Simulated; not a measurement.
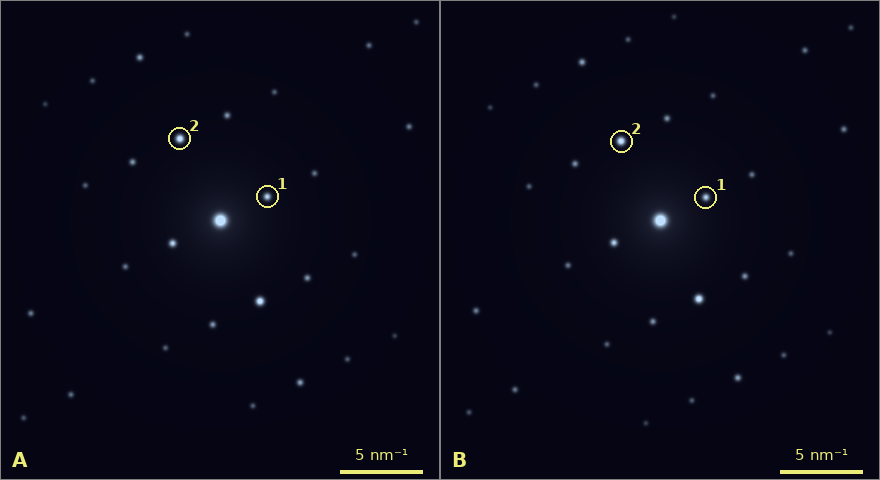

Kinematic electron diffraction patterns (200 kV, B = 0.5 Å², same scale) along [101] of the run's own cell, for the start and the end of one relaxation of Sn3H2 with DFT PBE, scalar-relativistic, plane waves, PAW. k mesh 12×12×12. The start is a generated model structure, and the relaxation ends in the nearest stationary point of its symmetry, not necessarily the ground state. Spot 1 is 0 -1 0 and spot 2 is 1 0 -1 in both.

Start structure:

```
Sn H
1.0
     1.79838    1.03829    8.27747
    -1.79838    1.03829    8.27747
     0.00000   -2.07659    8.27747
Sn H
3 2
Cartesian
  0.0000 0.0000 0.0000
  0.0000 0.0000 5.5332
  0.0000 0.0000 19.2992
  0.0000 0.0000 10.3055
  0.0000 0.0000 14.5269
```

### Which pattern belongs to the start structure, and which to the relaxed one?

A is the start: its cell gives d(1) = 3.091 Å, d(2) = 1.798 Å and an angle of 90.0°. B is the relaxed structure, with d(1) = 3.179 Å (+2.8 %), d(2) = 1.852 Å (+3.0 %) and 90.0°.

### Summarise the relaxation behind the change.

The volume changed by +0.6 % to 18.66 Å³ an atom; with the mean shift removed, the atoms moved by up to 0.78 Å relative to the cell; the space group stayed R-3m (No. 166); the free energy fell by 64 meV an atom. Relaxed cell: a = 8.139 Å, b = 8.139 Å, c = 8.139 Å, α = 26.31°, β = 26.31°, γ = 26.31°.

The PBE cell relaxation behind this (5 atoms in its input) took 7.1 min (wall time) on one thread of Intel Xeon Platinum 8259CL (Skylake/Cascade Lake), with a peak memory of 0.68 GiB. The command was `dft run input.yaml --threads 1 --pin off --max-ram 2560MiB --backend cpu --events-out ev --progress --plain --runs-dir out`. The host was shared, so the time is rough. The program was a development build.
